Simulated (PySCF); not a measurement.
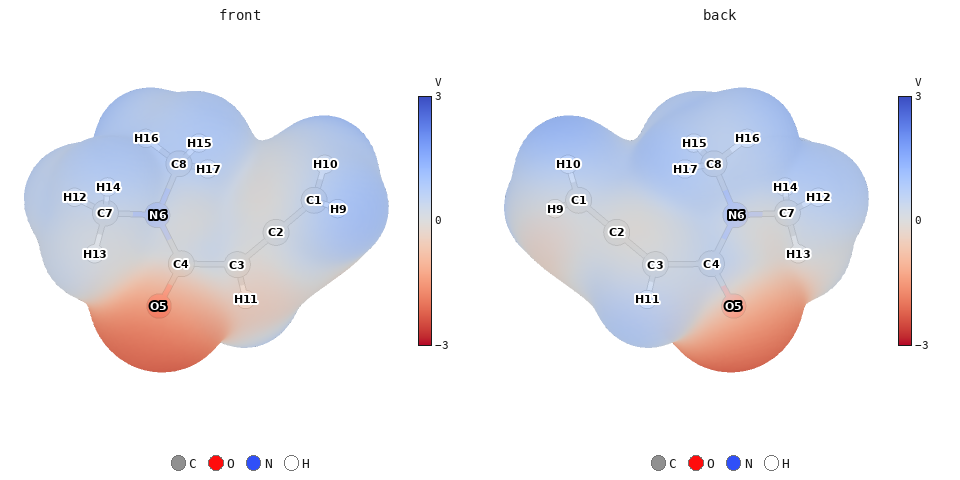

*C₆H₉NO (SMILES C=C=CC(=O)N(C)C). The molecular electrostatic potential painted on the density surface at 0.002 e/bohr³, seen from the front and from behind; red is negative and blue positive.*

Geometry: GFN2-xTB.

All numbers below come from B3LYP/def2-SVPD, SCF density, gas phase in PySCF 2.14.0.

```xyz
17

C     2.6531    1.0282    0.8764
C     2.0246   -0.0293    0.4761
C     1.3756   -1.0888    0.0968
C    -0.0850   -1.3148    0.2964
O    -0.4806   -2.4002    0.6841
N    -0.9279   -0.2829    0.0514
C    -2.3291   -0.4359    0.3698
C    -0.5576    0.9911   -0.5076
H     2.9967    1.1262    1.8933
H     2.8762    1.8484    0.2131
H     1.9051   -1.9679   -0.2443
H    -2.9390   -0.3697   -0.5346
H    -2.4687   -1.4133    0.8271
H    -2.6416    0.3436    1.0685
H    -0.4173    1.7443    0.2745
H    -1.3551    1.3275   -1.1733
H     0.3634    0.9056   -1.0798
```

**Which sites attract a positive test charge, and which a negative one?**

A positive charge is drawn to the negative regions and a negative charge to the positive ones. The most negative region (about −2.1 V) lies over O5, the most positive (about +1.2 V) over H10. O5 is a likely acceptor of a hydrogen bond.

Time and hardware: the TDDFT B3LYP/def2-SVPD run behind this (17 atoms in its input) took 62 s of wall time on one thread of Arm Neoverse V1, with a peak memory of 0.95 GiB. The host was shared with other jobs.
